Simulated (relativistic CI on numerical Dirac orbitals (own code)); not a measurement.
```
atom Zr  Z=40  charge=4  electrons=36
nucleus A=90  rms_radius_fm=4.2694
hamiltonian dirac-coulomb  breit=on  qed=on  c_scale=1
orbitals kli  potential=per-configuration
slater_scale 1
correlation none
mixing on
configurations
  [Ar] 3d10 4s2 4p6
  [Ne] 3s2 3p5 3d10 4s2 4p6 4d
end
absorption M2,3 T=300 lorentz=2 gauss=0.4
crystal_field D4h 10Dq=45450 Ds=2360 Dt=-130
```

Multiplet model: relativistic Dirac–Coulomb–Breit theory, one configuration a step, Slater integrals scaled by 1, 300 K, Voigt broadening (Lorentzian 2 eV, Gaussian 0.4 eV full widths), computed with a radial Dirac CI code.

The M₂,₃ X-ray absorption spectrum that results:

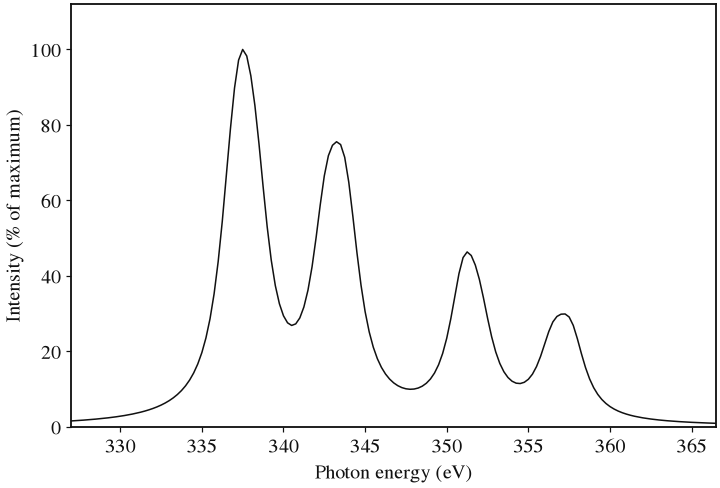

The main maxima lie at 337.5 eV (100), 343.3 eV (76), 351.3 eV (46) and 357.1 eV (30), heights in % of the largest; the centroid is at 344.0 eV. The lower edge holds 0.70 of the intensity (branching ratio, edges parted at 348 eV, split at the minimum of the curve and uncertain by about 0.02), and the core spin-orbit splitting of the orbitals is 14.0 eV. The ground state has S = 0.00.

Limits of the model: free-ion energies, so absolute edge positions are off by a few eV from solids.
